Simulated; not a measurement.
# Layer-resolved density of states of six layers of PbS(111)

The density of states of six layers of PbS(111), projected onto the atoms of each layer (PBE, 12 × 12 k-points in the plane). Symbols along the top name the layers, the dashed line is the Fermi level. The brightest or darkest 1 % of values share one colour.

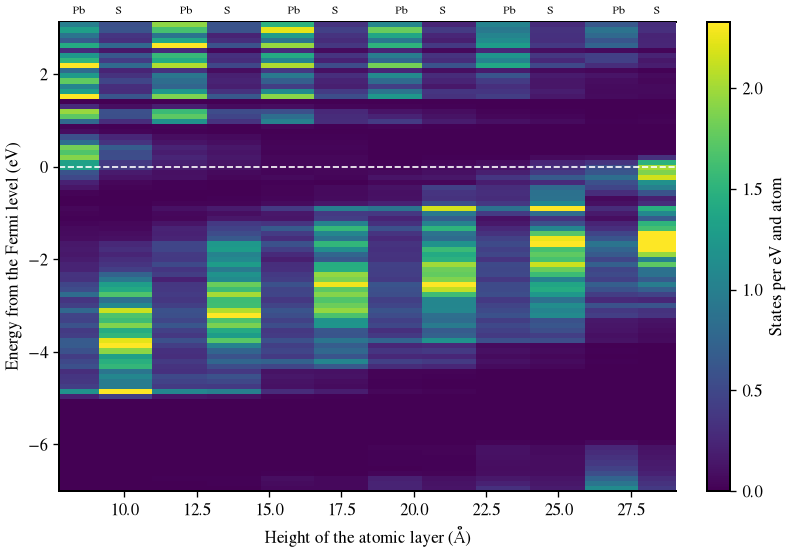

Within 1 eV of the Fermi level the S layer at 28.4 Å has the most states, 0.70 per eV and atom, and the S layer at 13.6 Å the fewest, 0.08. Only some of the empty bands were computed, so the map stops below the last of them and may lack states near its top. Spin–orbit coupling is left out.

The run (SCF and DOS, PBE, PbS, 12 atoms, k-mesh 12×12×1, cutoff 420 eV) took 19 s on 8 threads of Arm Neoverse V2, shared host.
